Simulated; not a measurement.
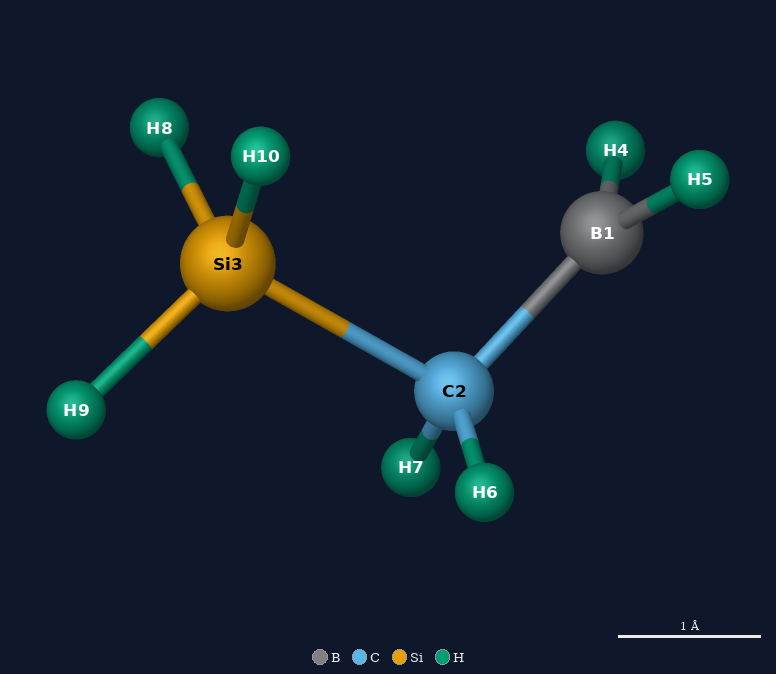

The view is orthographic, and the bar gives the scale. Computed geometry: PBE-D4/def2-SVP optimisation. No frequency run is at hand to confirm it as a minimum.

Write Cartesian coordinates in Å in the frame of the picture: x to the right, y up, z towards the viewer, origin at the mean of the atomic positions.

```xyz
10
CH7BSi
B    1.43   0.38  -0.39
C    0.39  -0.73  -0.19
Si  -1.21   0.17   0.38
H    1.53   0.97  -1.45
H    2.12   0.76   0.54
H    0.60  -1.45   0.63
H    0.08  -1.27  -1.11
H   -1.69   1.13  -0.68
H   -2.28  -0.87   0.61
H   -0.98   0.92   1.66
```

Time and hardware: the run behind this (10 atoms in its input) needed 21 s of wall time on 2 threads of Arm Neoverse V1. The host was shared with other jobs. The program was a development build.
